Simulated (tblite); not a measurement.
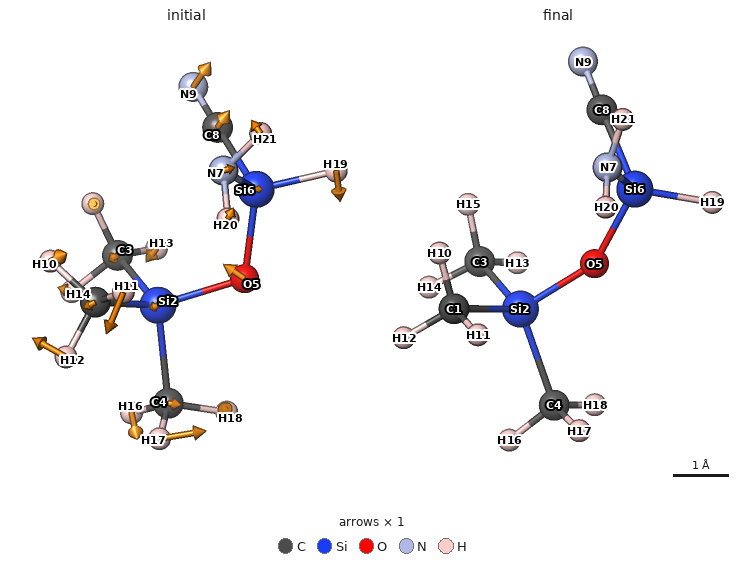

The structure of C₄H₁₂N₂OSi₂ before (left) and after (right) a relaxation, at one scale. The orange arrows give the displacements, at their true length.

The picture is a ball-and-stick view, seen from a free direction.

The calculation used tblite, GFN2-xTB geometry optimisation, gas phase. 

Describe what moved and what it gained.

Answer. The largest move after the best rigid fit is that of H17, 0.89 Å. By element the largest moves are H 0.89 Å, N 0.69 Å, O 0.49 Å, C 0.46 Å, Si 0.21 Å. Near-neighbour distances that change, for instance: Si6–N7 1.802 → 1.717 Å, O5–Si6 1.688 → 1.611 Å, Si6–C8 1.810 → 1.873 Å, C1–Si2 1.843 → 1.904 Å. Among the angles between lasting bonds that change: Si2–O5–Si6 116.3° → 151.1°, N7–Si6–H19 104.3° → 120.2°, Si6–N7–H21 107.5° → 120.2°. Among other motions, groups turn about C1–Si2 by about 50°, Si2–C4 by about 35°, Si2–C3 by about 20°. The energy falls by 117.0 kJ/mol in 152 geometry steps.

Run time: the GFN2-xTB geometry optimisation behind this (21 atoms in its input) took 5.3 s of wall time on one thread of Intel Xeon at 2.5 GHz, with a peak memory of 0.18 GiB. The host was shared, so the time is rough.
